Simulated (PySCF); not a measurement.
# What a change does: single-point calculation on AcPH3

System: AcPH3, charge +3.
Method of the first run: RKS PBE0, Ac Stuttgart RSC 1997 with ECP60, P def2-SVP, H def2-SVP; non-relativistic Hamiltonian with a scalar-relativistic core potential; density fitting (PySCF 2.14.0).

Text and figures count atoms from 1; the logs count them from 0 in places.

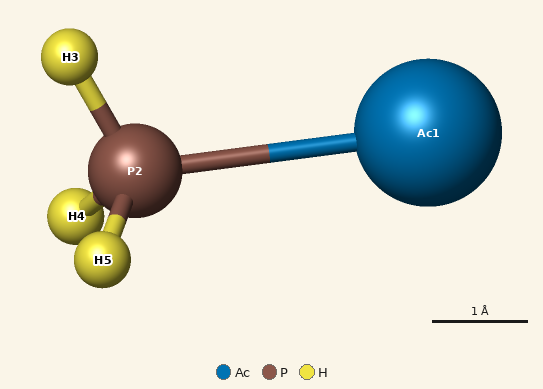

Figure 1. The structure as given in the input (ball-and-stick view, seen at a tilt; atoms are numbered from 1 in the order of the input). Sticks mark near contacts. Bond lengths as drawn: Ac–P 3.12 Å and H–P 1.42 Å.

### The input, the first run
```python
mol = gto.M(atom='''
Ac    -0.00000     0.00000    -0.35609
P      0.00000    -0.00000     2.76799
H      1.30901    -0.00001     3.32947
H     -0.65450     1.13364     3.32947
H     -0.65451    -1.13364     3.32947''',
    basis={'Ac': 'Stuttgart RSC 1997', 'P': 'def2-SVP', 'H': 'def2-SVP'},
    ecp={'Ac': 'Stuttgart RSC 1997'},
    charge=3, spin=0)
mf = dft.RKS(mol, xc='PBE0')
mf.grids.atom_grid = (75, 302)  # f atoms: at least (60, 302), unpruned
mf = mf.density_fit()  # Ac AutoAux, P def2-universal-JKFIT, H def2-universal-JKFIT
mf.conv_tol = 1e-09; mf.max_cycle = 55
mf.kernel(dm0)
```

The script is an equivalent of the set-up of the self-consistent field. The run itself was carried out by a driver, which started from the orbitals of the step before it where there was one and computed the further properties.

Launched with:
```bash
OMP_NUM_THREADS=2 python <driver script>
```

Hardware: 2 threads of Arm Neoverse V1, 24 GiB of memory available, shared host.

### Output (the first run)
```
init E= -717.279838345015
  HOMO = -0.841182329091703  LUMO = -0.645253481631349  gap/eV = 5.33150
cycle= 1 E= -717.279838389039  delta_E= -4.4e-08  |g|= 4.41e-05  |ddm|= 0.0462
  HOMO = -0.841182940066191  LUMO = -0.645257607341093  gap/eV = 5.33140
cycle= 2 E= -717.279838389148  delta_E= -1.09e-10  |g|= 2.24e-05  |ddm|= 0.000147
  HOMO = -0.841183214484805  LUMO = -0.645254681136829  gap/eV = 5.33149
Extra cycle  E= -717.279838389171  delta_E= -2.3e-11  |g|= 1.46e-05  |ddm|= 0.000322
converged SCF energy = -717.279838389171
```

For the second run the input was changed thus:
```diff
-    basis={'Ac': 'Stuttgart RSC 1997', 'P': 'def2-SVP', 'H': 'def2-SVP'},
+    basis={'Ac': 'Stuttgart RSC 1997', 'P': 'def2-TZVP', 'H': 'def2-TZVP'},
-mf.conv_tol = 1e-09; mf.max_cycle = 55
+mf.conv_tol = 1e-08; mf.max_cycle = 55
```

Predict how the results change.

The total energy of the second run is 75.2 kcal/mol lower, which measures the change of settings and not a stability. The largest force goes from 0.012 to 0.200 eV/Å. The HOMO goes from −22.89 to −22.79 eV. The LUMO goes from −17.56 to −17.50 eV. The SCF takes 12 iterations against 2. The basis functions go from 120 to 142.

### Output (the second run)
```
init E= -693.571700141571
  HOMO = -1.34053388609395  LUMO = -1.00037504267562  gap/eV = 9.25619
cycle= 1 E= -715.133339729617  delta_E= -21.6  |g|= 4.46  |ddm|= 3.62
cycle= 2 E= -707.990799493921  delta_E= 7.14  |g|= 4.13  |ddm|= 5.12
  HOMO = -0.922008250365365  LUMO = -0.904950570178859  gap/eV = 0.46416
cycle= 3 E= -704.229187151036  delta_E= 3.76  |g|= 5.34  |ddm|= 6.54
  HOMO = -1.02078184658527  LUMO = -0.740700764551793  gap/eV = 7.62139
cycle= 4 E= -717.036825227761  delta_E= -12.8  |g|= 1.06  |ddm|= 4.81
  HOMO = -0.859666572838449  LUMO = -0.595738568825415  gap/eV = 7.18185
cycle= 5 E= -717.346261482267  delta_E= -0.309  |g|= 0.384  |ddm|= 1.43
  HOMO = -0.822837998970426  LUMO = -0.669424311597844  gap/eV = 4.17460
cycle= 6 E= -717.392593654204  delta_E= -0.0463  |g|= 0.16  |ddm|= 1.96
  HOMO = -0.832995279834343  LUMO = -0.647367417904962  gap/eV = 5.05119
cycle= 7 E= -717.399563123051  delta_E= -0.00697  |g|= 0.0227  |ddm|= 0.621
  HOMO = -0.838421661137131  LUMO = -0.643398517784802  gap/eV = 5.30685
cycle= 8 E= -717.399666991294  delta_E= -0.000104  |g|= 0.00613  |ddm|= 0.172
  HOMO = -0.837277775796833  LUMO = -0.643118388039  gap/eV = 5.28335
cycle= 9 E= -717.399680099369  delta_E= -1.31e-05  |g|= 0.00176  |ddm|= 0.0178
  HOMO = -0.837475197319234  LUMO = -0.64331372414378  gap/eV = 5.28340
cycle= 10 E= -717.399681162526  delta_E= -1.06e-06  |g|= 0.000224  |ddm|= 0.00594
  HOMO = -0.837479388183655  LUMO = -0.643270003364263  gap/eV = 5.28471
cycle= 11 E= -717.399681184921  delta_E= -2.24e-08  |g|= 2.72e-05  |ddm|= 0.00126
  HOMO = -0.837478214313325  LUMO = -0.643272707375593  gap/eV = 5.28460
cycle= 12 E= -717.399681185222  delta_E= -3.01e-10  |g|= 7.54e-06  |ddm|= 0.000207
  HOMO = -0.837480789298483  LUMO = -0.643273045903033  gap/eV = 5.28466
Extra cycle  E= -717.399681185228  delta_E= -5.68e-12  |g|= 6.55e-06  |ddm|= 5.21e-05
converged SCF energy = -717.399681185228
```

### The two runs side by side

```tsv
quantity	the first run	the second run
outcome	converged	converged
total energy (hartree)	−717.279838	−717.399681
HOMO (eV)	−22.89	−22.79
LUMO (eV)	−17.56	−17.50
largest force (eV/Å)	0.012	0.200
SCF iterations	2	12
basis functions	120	142
wall time (shared host)	18 s	18 s
```
